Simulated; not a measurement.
# Bond angles in SiO₂ glass

A SiO₂ glass at 2.30 g/cm³. 84 atoms were melted at 5000 K with the pair potential of Pedone and co-workers (2006) and cooled to 300 K at 50 K/ps. After that cell and atoms were relaxed with PBE, which took the density from 2.20 to 2.30 g/cm³.

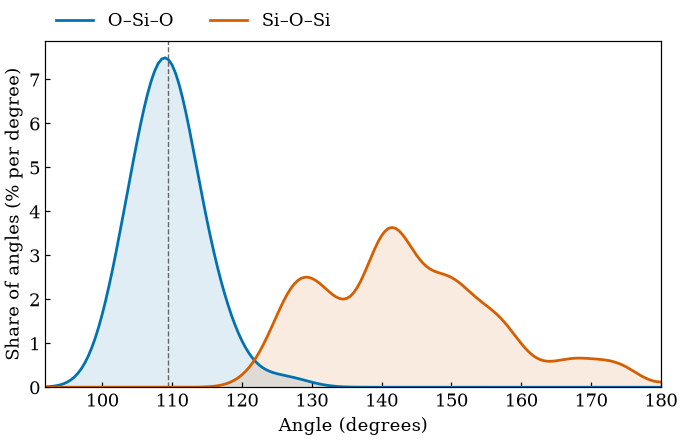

The O–Si–O angles average 109.5° with a standard deviation of 4.8°; every Si atom has four neighbours, and a regular tetrahedron has 109.5° (dashed). The Si–O–Si angles average 143.8° with a standard deviation of 12.4°. So the units are much alike, while the way they join varies: that is where the disorder of the network sits. The curves are smoothed by 3°.

Unless a measurement is named, the values are calculated.

Cost of the run (cell relaxation, PBE, SiO2, 84 atoms, k-mesh 1×1×1, cutoff 420 eV): 2 min of wall time on 4 threads of Arm Neoverse V1, shared host.
